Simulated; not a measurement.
# Electron bands of Cl-CC-Cl chair monolayer

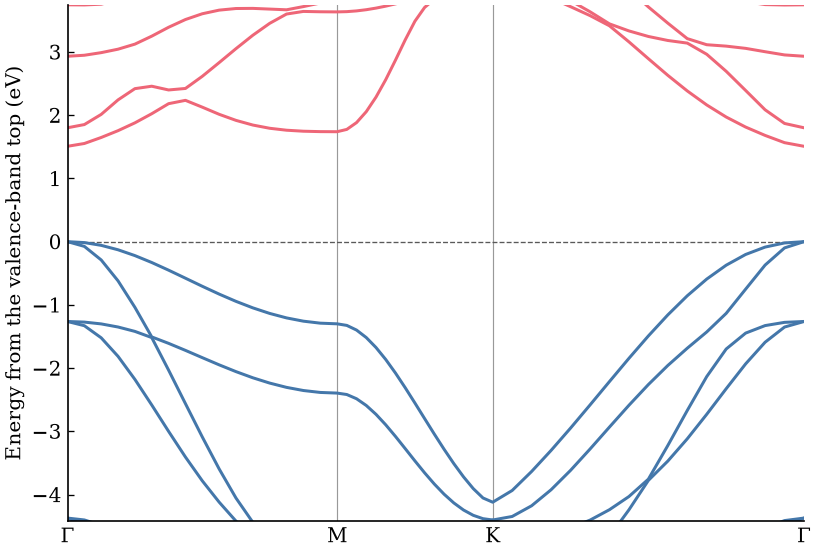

Cl-CC-Cl chair monolayer, a = 2.895 Å in the plane. The bands below were calculated with the PBE functional (a plane-wave cutoff of 420 eV and 24 × 24 × 1 k-points). Zero is the top of the valence band.

Both band edges lie at Γ on this path. The smallest gap on the path, 1.51 eV, is a vertical one to within 0.01 eV. Gaps from PBE tend to fall short of measured ones, often by a third or more.

Measured cost: 9.2 s on 2 threads of Intel Xeon Platinum 8488C (Sapphire Rapids), shared host (SCF, bands and DOS, PBE-D3(BJ), CCl, 4 atoms, k-mesh 24×24×1, cutoff 420 eV).
